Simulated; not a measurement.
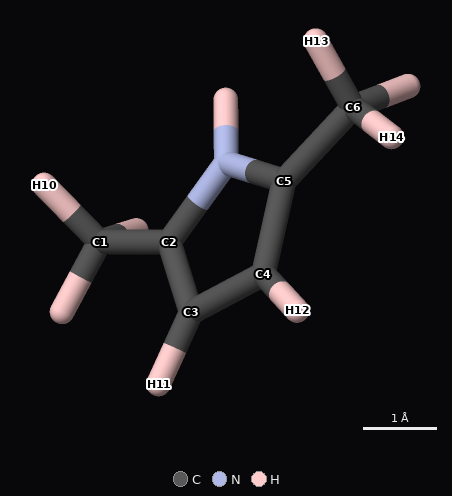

Figure 1. The input geometry (stick view, seen at a tilt; atoms are numbered from 1 in the order of the input). Bond lengths as drawn: C–C 1.37 to 1.48 Å, C–H 1.08 to 1.10 Å, C–N 1.37 Å and H–N 1.00 Å.

# Single-point calculation of C6H9N

C6H9N (2,5-dimethylpyrrole), SMILES Cc1ccc(C)[nH]1, computed with revPBE/6-31G*, RKS.

The geometry comes from this level: PBE0-D4/def2-TZVP.

The input:
```yaml
crystal:
  periodic: [false, false, false]
  atoms:
    - {symbol: C, position_ang: [1.373430, -0.225360, 2.126740]}
    - {symbol: C, position_ang: [0.715360, -0.349780, 0.802650]}
    - {symbol: C, position_ang: [0.850600, -1.286930, -0.188560]}
    - {symbol: C, position_ang: [-0.020630, -0.924170, -1.249300]}
    - {symbol: C, position_ang: [-0.669040, 0.226600, -0.882820]}
    - {symbol: C, position_ang: [-1.681600, 1.046650, -1.592750]}
    - {symbol: "N", position_ang: [-0.209850, 0.559540, 0.363710]}
    - {symbol: H, position_ang: [0.651700, -0.253470, 2.950000]}
    - {symbol: H, position_ang: [2.069190, -1.051960, 2.270600]}
    - {symbol: H, position_ang: [1.942630, 0.705800, 2.218280]}
    - {symbol: H, position_ang: [1.507880, -2.142310, -0.151800]}
    - {symbol: H, position_ang: [-0.160260, -1.447730, -2.182800]}
    - {symbol: H, position_ang: [-1.332900, 2.069590, -1.770060]}
    - {symbol: H, position_ang: [-1.901130, 0.600910, -2.562900]}
    - {symbol: H, position_ang: [-2.623370, 1.110430, -1.037370]}
    - {symbol: H, position_ang: [-0.512010, 1.362190, 0.886370]}
basis:
  gaussian: {orbitals: 6-31G_st_-spherical.json}
magnetization: {spin_polarized: false}
hamiltonian: {xc: {name: revPBE}}
accuracy: high
output: {orbitals: {seedname: orbitals}}
```

Machine: 1 thread of Arm Neoverse V2, 24 GiB of memory available, shared host.

Command:
```bash
dft run run.yaml --threads 1 --pin off --max-ram 3480MiB --events-out events.jsonl --progress --plain --runs-dir runs
```

Log:
```
Functional definition: revPBE
  name "revPBE"
  parameter kappa = 1.245
  parameter beta = 0.06672455060314922
  exchange = pbe_x(kappa = kappa, mu = beta*pi^2/3)
  correlation = pbe_c(beta = beta)
2959 factors; integrals over basis functions are off by at most 3.5e-9 eV
mean field evaluation 1: about -7843.7109 eV, gradient 7.0e1 eV
mean field evaluation 2: about -7833.7819 eV, gradient 9.2e1 eV
mean field evaluation 4: about -7856.2211 eV, gradient 6.7e0 eV
mean field evaluation 8: about -7856.3202 eV, gradient 2.4e-1 eV
mean field evaluation 16: about -7856.3204 eV, gradient 8.1e-6 eV
mean field -7856.32036647 eV, -288.7144482626 hartree, gradient 9.4e-8 eV, S^2 0.000000; 0 other end points of the search recorded, 0 dependent functions left out
reference -7856.32037004 eV, -288.7144483939 hartree; 26, 26 occupied and 90, 90 virtual orbitals, 2959 factors
Total energy: -7856.32037004 eV, -288.7144483939 hartree
```

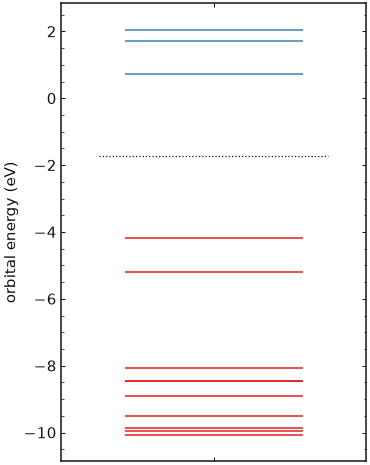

Figure 2. Orbital energies near the frontier; the dotted line parts filled from empty levels, and levels within 0.02 eV of each other stand side by side. Highest filled −4.17 eV, lowest empty 0.74 eV, 4.91 eV apart.

Summary:

| quantity | value |
| --- | --- |
| outcome | converged |
| total energy | −288.714448 hartree |
| basis functions | 116 |
| SCF solution under orbital rotations | stable |
| HOMO | −4.17 eV |
| LUMO | 0.74 eV |
| wall time | 16 s |
| peak memory | 0.41 GiB |
